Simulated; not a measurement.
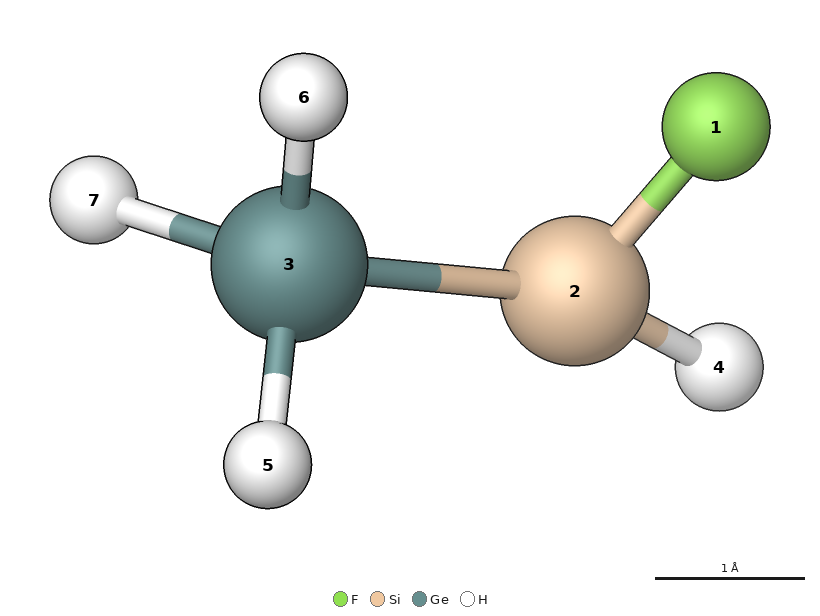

Figure made from data computed with an electronic-structure code.

The view is orthographic, and the bar gives the scale. The species has charge +1 and is a spin singlet. Geometry: atoms displaced at random (about 0.1 Å) from a stationary point of GFN2-xTB.

Write Cartesian coordinates in Å in the frame of the picture: x to the right, y up, z towards the viewer, origin at the mean of the atomic positions.

```xyz
7
FGeH4Si
F    1.97   0.89  -0.24
Si   1.02  -0.22  -0.70
Ge  -0.90  -0.04   0.54
H    1.99  -0.73  -1.65
H   -1.05  -1.39   1.20
H   -0.81   1.09   1.35
H   -2.22   0.40  -0.49
```

The CCSD(T)/def2-TZVPP run behind this (7 atoms in its input) needed 2.4 min of wall time on 4 threads (processor not recorded). The program was a development build.
